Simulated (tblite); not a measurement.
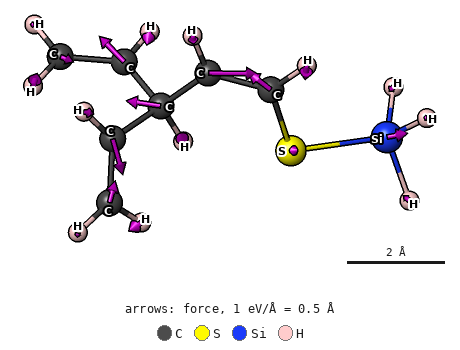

Starting geometry of C7H12SSi with the computed forces as purple arrows. Style: ball-and-stick. Shown at a tilt.

Level of theory: tblite 0.8.0, GFN2-xTB geometry optimisation, gas phase. 

### What follows when this structure is relaxed?

It isn't relaxed: the largest force vector, on a C atom, is 2.11 eV/Å. The final displacements have little in common with the starting forces (cosine between the two patterns 0.14). The atom that moves furthest after the best rigid fit is an H atom (1.36 Å). By element the largest moves are H 1.36 Å, S 0.74 Å, C 0.62 Å, Si 0.39 Å. Among the contacts that change: C–C 1.471 → 1.502 Å, C–C 1.352 → 1.325 Å, C–H 1.109 → 1.083 Å, C–S 1.789 → 1.766 Å. Among the angles between lasting bonds that change: C–C–C 114.8° → 124.2°, C–S–Si 109.9° → 100.6°, S–C–H 123.1° → 114.4°. Among other motions, groups turn about C–S by about 35°, S–Si by about 25°. The energy falls by 0.675 eV in 166 geometry steps. The run took 2.8 s on 1 thread of Arm Neoverse N1, with other jobs on the host.
